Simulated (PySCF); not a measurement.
**Run report: GeH₂Br, property calculation**

- system: GeH₂Br, multiplicity 2
- method: B3LYP/cc-pVDZ, UKS (PySCF 2.14.0)

The run did not end well. The geometry comes from this level: PBE0-D4/def2-TZVP.

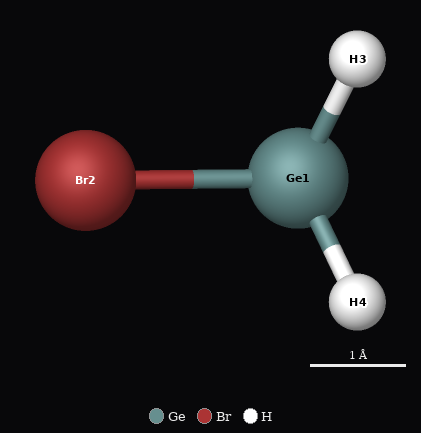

The input geometry (ball-and-stick view, seen at a tilt; atoms are numbered from 1 in the order of the input). Sticks mark near contacts.

## Input (calc.py)
```python
# [GeH2][Br]
from pyscf import gto, dft

mol = gto.M(
    atom='''
Ge   0.070100  -0.433600  -0.287800
Br   1.030500   0.294100   1.680700
H   -1.452500  -0.535300  -0.040300
H    0.407400   0.614600  -1.372800
''',
    basis='cc-pvdz',
    max_memory=40,
    verbose=3,
    spin=1,
)

mf = dft.UKS(mol, xc='b3lyp')
mf.direct_scf_tol = 1e-05
mf.conv_tol = 1e-08
mf.grids.level = 4
mf.max_cycle = 60
mf.kernel()

energy = mf.e_tot
print('E(%s) = %.9f' % ('B3LYP', energy))
mf.analyze()
quad = mf.quad_moment()
```

Machine: 1 thread of Arm Neoverse V1, 24 GiB of memory available, shared host.

Launch command:
```bash
OMP_NUM_THREADS=1 python calc.py
```

## What the program printed
```
WARN: HOMO -0.18040407321677 >= LUMO -0.180404073216772

SCF not converged.
SCF energy = -4652.37389246946 after 60 cycles  <S^2> = 0.75143441  2S+1 = 2.0014339
E(B3LYP) = -4652.373892469
**** MO energy ****
                             alpha | beta                alpha | beta
MO #1   energy= -482.874597155425  | -482.874219042131  occ= 1 | 1
MO #2   energy= -398.815105336645  | -398.813875946215  occ= 1 | 1
MO #3   energy= -62.5267675770252  | -62.5265252469167  occ= 1 | 1
MO #4   energy= -56.3429580476193  | -56.3425252685022  occ= 1 | 1
MO #5   energy= -56.3409951989847  | -56.3403929470949  occ= 1 | 1
MO #6   energy= -56.3404360383553  | -56.3402696155209  occ= 1 | 1
MO #7   energy= -49.8568165395743  | -49.8560020004726  occ= 1 | 1
MO #8   energy= -44.3797643645859  | -44.3784915989094  occ= 1 | 1
MO #9   energy= -44.3786627342281  | -44.3772962475244  occ= 1 | 1
MO #10  energy= -44.3775946039626  | -44.3770330705008  occ= 1 | 1
MO #11  energy= -8.70717494364218  | -8.70656688150654  occ= 1 | 1
MO #12  energy= -6.53470765059825  | -6.53394679510512  occ= 1 | 1
MO #13  energy= -6.52680862255948  | -6.52568394387534  occ= 1 | 1
MO #14  energy= -6.52516535928716  | -6.52487694979147  occ= 1 | 1
MO #15  energy= -6.27146018986274  | -6.26920193789894  occ= 1 | 1
MO #16  energy= -4.44473321999372  | -4.44256281083065  occ= 1 | 1
MO #17  energy= -4.44185271220591  | -4.43823473553548  occ= 1 | 1
MO #18  energy= -4.43862510452266  | -4.43767898857745  occ= 1 | 1
MO #19  energy= -2.64573181131498  | -2.64502220442639  occ= 1 | 1
MO #20  energy= -2.64375083347137  | -2.64282069166592  occ= 1 | 1
MO #21  energy= -2.6425339948589   | -2.64208921127902  occ= 1 | 1
MO #22  energy= -2.63622504580852  | -2.63557700674387  occ= 1 | 1
MO #23  energy= -2.63616891044994  | -2.63555144023438  occ= 1 | 1
MO #24  energy= -1.26267975995947  | -1.26020214754223  occ= 1 | 1
MO #25  energy= -1.26108889911435  | -1.2573947711261   occ= 1 | 1
MO #26  energy= -1.25849015443152  | -1.2573366098082   occ= 1 | 1
MO #27  energy= -1.25799123819749  | -1.25450213417195  occ= 1 | 1
MO #28  energy= -1.25603252079213  | -1.25332420926907  occ= 1 | 1
MO #29  energy= -0.777167372250959 | -0.77182255679585  occ= 1 | 1
MO #30  energy= -0.557366167268506 | -0.538058682154139 occ= 1 | 1
MO #31  energy= -0.3796311040437   | -0.368287348953434 occ= 1 | 1
MO #32  energy= -0.366615176572065 | -0.357864763430708 occ= 1 | 1
MO #33  energy= -0.316595847604105 | -0.304617245619295 occ= 1 | 1
MO #34  energy= -0.293933992472798 | -0.290672012090615 occ= 1 | 1
MO #35  energy= -0.229443907560082 | -0.134859157255325 occ= 1 | 0
MO #36  energy= -0.0262547413631227 | -0.016578530668597 occ= 0 | 0
MO #37  energy= 0.0292496412274723 | 0.0390063094451205 occ= 0 | 0
MO #38  energy= 0.047079097557184  | 0.0641201646379415 occ= 0 | 0
MO #39  energy= 0.22826797615922   | 0.235745375552156  occ= 0 | 0
MO #40  energy= 0.236121515044709  | 0.246249635296077  occ= 0 | 0
MO #41  energy= 0.248866804569732  | 0.252176337253123  occ= 0 | 0
MO #42  energy= 0.273820486926902  | 0.296205283421358  occ= 0 | 0
MO #43  energy= 0.319977345981411  | 0.330494264979634  occ= 0 | 0
MO #44  energy= 0.325473027903739  | 0.344582276201179  occ= 0 | 0
MO #45  energy= 0.393159100237984  | 0.407549232540509  occ= 0 | 0
MO #46  energy= 0.442598192556489  | 0.456636811828906  occ= 0 | 0
MO #47  energy= 0.447513157820079  | 0.459744074501734  occ= 0 | 0
MO #48  energy= 0.516575211018138  | 0.527828991842592  occ= 0 | 0
MO #49  energy= 0.535747123505237  | 0.541625944973262  occ= 0 | 0
MO #50  energy= 0.538649006596312  | 0.542040347392373  occ= 0 | 0
MO #51  energy= 0.561226674985254  | 0.565331325775356  occ= 0 | 0
MO #52  energy= 0.577712823924209  | 0.586816907323443  occ= 0 | 0
MO #53  energy= 0.609815468516369  | 0.614460542559264  occ= 0 | 0
MO #54  energy= 0.700565119095384  | 0.703935662157674  occ= 0 | 0
MO #55  energy= 0.709476404133726  | 0.719393306599948  occ= 0 | 0
MO #56  energy= 0.756427108375084  | 0.768100578626164  occ= 0 | 0
MO #57  energy= 0.836138423203847  | 0.850650191467842  occ= 0 | 0
MO #58  energy= 1.06674349137102   | 1.07313119910343   occ= 0 | 0
MO #59  energy= 1.27540883978761   | 1.28837323958312   occ= 0 | 0
MO #60  energy= 1.40459370577461   | 1.41578803079592   occ= 0 | 0
MO #61  energy= 1.44604838250304   | 1.45934891197784   occ= 0 | 0
MO #62  energy= 1.54669078969219   | 1.55916925827784   occ= 0 | 0
MO #63  energy= 1.76198250723194   | 1.77328588572909   occ= 0 | 0
MO #64  energy= 1.8884554491368    | 1.90010250140596   occ= 0 | 0

To work with the spin densities directly, `use mulliken_meta_spin()` only printing them here.

 ** Mulliken spin pop alpha/beta on meta-lowdin orthogonal AOs **
 ** Mulliken Spin Density (per atom)  **
spin density of  0 Ge =      0.77732
spin density of  1 Br =      0.11744
spin density of  2 H =      0.05271
spin density of  3 H =      0.05253
 ** Mulliken pop alpha/beta on meta-lowdin orthogonal AOs **
 ** Mulliken atomic charges   ( Nelec_alpha | Nelec_beta ) **
charge of  0Ge =      0.30283  (    16.23724     15.45992 )
charge of  1Br =     -0.21915  (    17.66830     17.55086 )
charge of  2H =     -0.04210  (     0.54740      0.49470 )
charge of  3H =     -0.04158  (     0.54706      0.49453 )
Dipole moment(X, Y, Z, Debye): -0.68478, -0.45393, -1.33793
Traceless quadrupole moment (Debye*A):
```

## Outcome

- outcome: not converged
- total energy: −4652.373892 hartree
- basis functions: 64
- ⟨S²⟩: 0.751
- dipole moment: 1.57 D
- wall time: 78 s
- peak memory: 0.12 GiB

The run did not converge. Its last values are not results.
